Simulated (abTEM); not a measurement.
# KMgF₃ along [110]: contrast against defocus

KMgF₃ in the cubic space group Pm3̄m, a = 4.022 Å. Simulated picture (abTEM, multislice) for a parallel beam of 200 keV electrons through 23 Å of crystal, with a spherical aberration of 2.0 µm and a 35 mrad aperture. Underfocus counts as positive. On the right, the intensity at the marked columns in five pictures at separate settings of the focus.

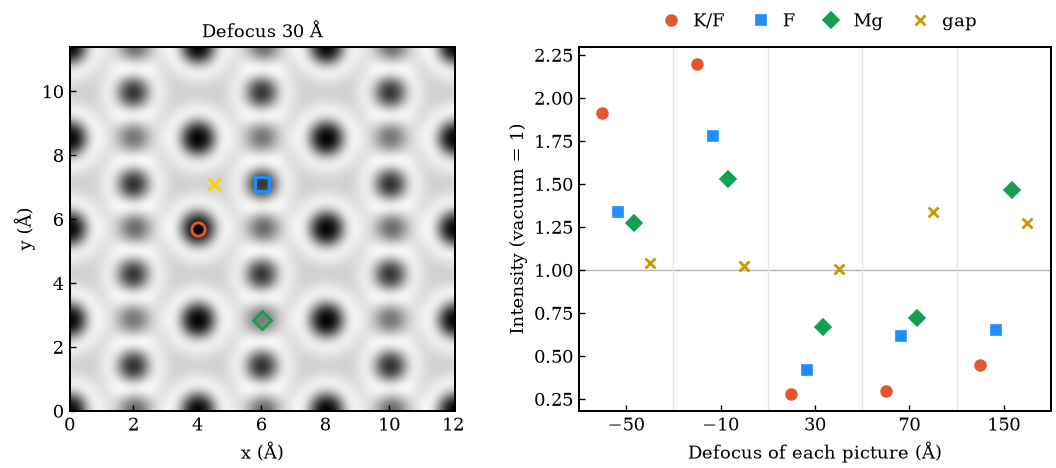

The K/F column is dark at a defocus of 30 Å (0.28 of the vacuum level) and bright at −10 Å (2.20). So a spot's brightness alone doesn't tell whether an atom sits there. In the picture shown, the darkest of these places is the K/F column (0.28) and the brightest the gap (1.00).

Measured cost: 7.8 s on 1 thread of Arm Neoverse N1, shared host (abTEM, HRTEM image, KMgF3).
